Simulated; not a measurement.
# Transmission over the surface Brillouin zone: Al(111) / three layers of Tc(0001) / Al(111)

Electrons pass Al(111) / three layers of Tc(0001) / Al(111) along the stacking direction (PBE). Each point is one wave vector in the plane, which is kept on the way through; one spin is counted, at 0.01 eV from the Fermi level. The mesh has 30 × 30 points. All parts share one lattice in the plane, so those that would have another are stretched or squeezed there. The atoms stand where they were built, without relaxation.

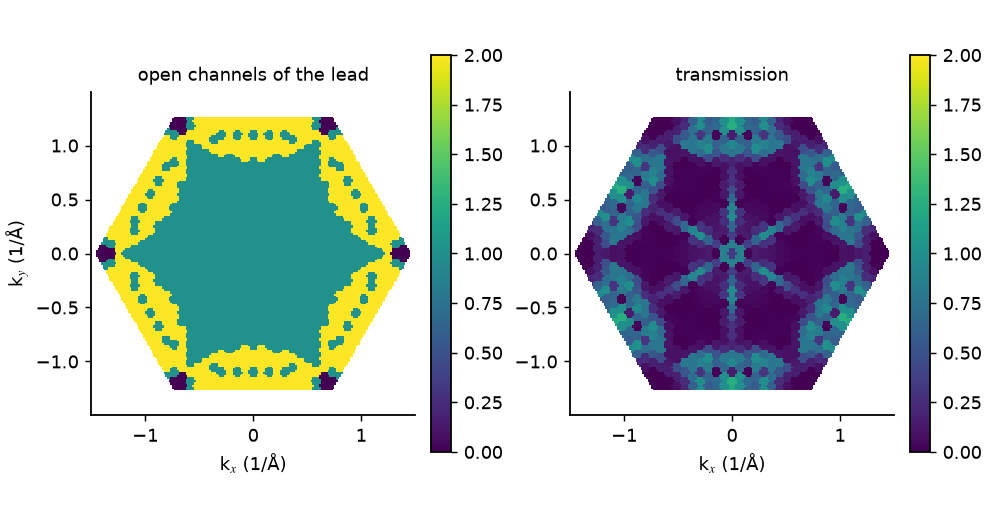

Averaged over the zone the lead offers 1.35 channels a cell and 0.33 passes, 25 %.

Values given without a source come from calculations.

Measured cost: 50 s on 4 threads of AMD EPYC 9B45 (Zen 5), shared host (SCF and transmission, PBE, Al8Tc3, 11 atoms, k-mesh 15×15×1, cutoff 500 eV).
